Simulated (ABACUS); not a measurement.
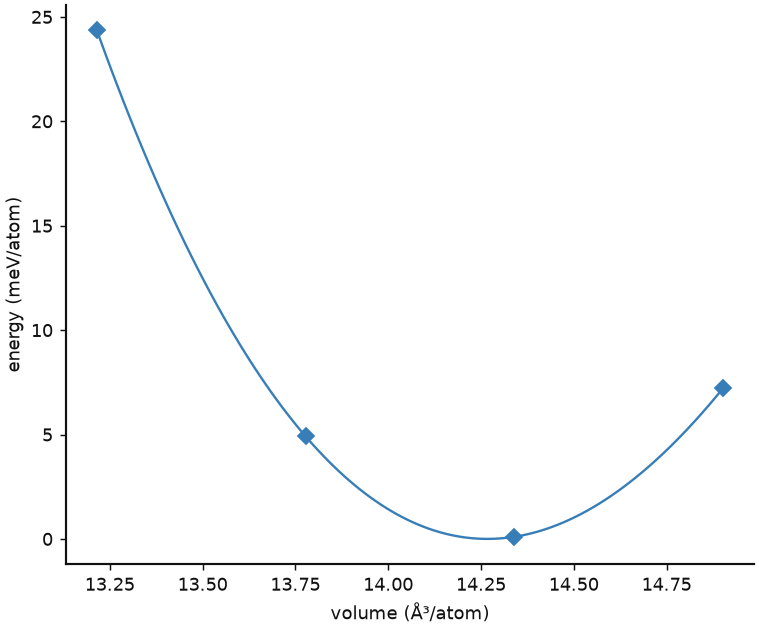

Plotted: energy against volume for HPbNO₄, space group P1 (No. 1) (cell built by us, not taken from a database).

Starting cell:
```
H Pb N O
1.0
     3.85707    0.00178   -0.03658
     0.17353    4.33436   -0.01647
     0.75803    0.83873    5.87662
H Pb N O
1 1 1 4
Cartesian
  2.6784 4.0493 1.1289
  3.2640 2.7055 5.3570
  3.1776 1.4531 2.9117
  1.3252 2.6900 4.5562
  2.9731 4.6255 2.8902
  2.3661 4.0462 0.1903
  3.3249 2.1006 1.8421
```

How it was computed, with ABACUS 3.10.1: DFT in plane waves or numerical atomic orbitals with pseudopotentials, no spin polarisation; energies at scaled volumes of the given cell, shape and fractions fixed, counted from the fit's minimum, third-order Birch-Murnaghan fit. Level: PBE.

- k mesh: 5×4×3
- occupations: Fermi–Dirac
- smearing width: 0.05 eV
- potentials: SG15 ONCV 1.2 PBE
- wave cutoff: 1361 eV
- density cutoff: 5442 eV
- program settings: basis TZDP

From this curve and the settings, what does the calculation give for the pressure at the same points?

The pressure falls from 7.99 GPa at volume 13.22 Å³/atom to −3.48 GPa at 14.90 Å³/atom, and changes sign near 14.27 Å³/atom.

```csv
volume (Å³/atom),pressure (GPa)
13.22,7.99
13.78,3.30
14.34,-0.46
14.90,-3.48
```

Note: home made orbitals; spin-orbit coupling left out, heavy elements; shape and atomic fractions are frozen while scaling, which makes layered, chain and framework solids too stiff.

Timing: 4 of the runs behind this (PBE equation of state; inputs of 7 atoms) took 33 to 40 s of wall time each, on 4 MPI ranks of Intel Xeon Platinum 8488C (Sapphire Rapids). The hosts were shared, so the times are rough.
